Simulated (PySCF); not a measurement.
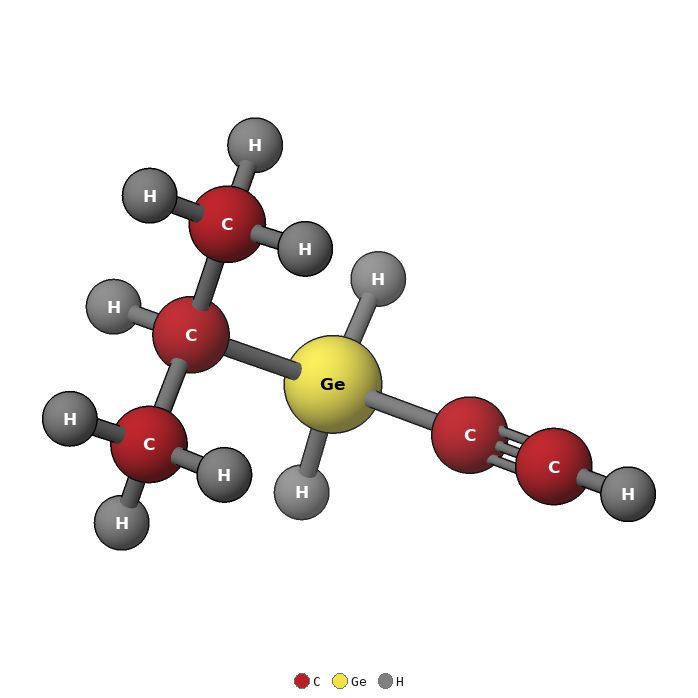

Computed geometry: GFN2-xTB optimisation. No frequency run is at hand to confirm it as a minimum. Method: B3LYP/pcJ-1 (pcSseg-1 on Ge), gas phase (PySCF 2.14.0).

**Estimate the HOMO–LUMO gap.**

7.65 eV.

**Estimate the dipole moment.**

0.94 D.

**Give the HOMO energy (Kohn–Sham orbital) at this level.**

−7.55 eV.

The geometry is semi-empirical. Around Ge such bond lengths and angles can be off by a tenth of an ångström or more and by several degrees, and values that hang on the shape move with them.

Timing: the PySCF run behind this (16 atoms in its input) needed 81 s on one thread (processor not recorded).
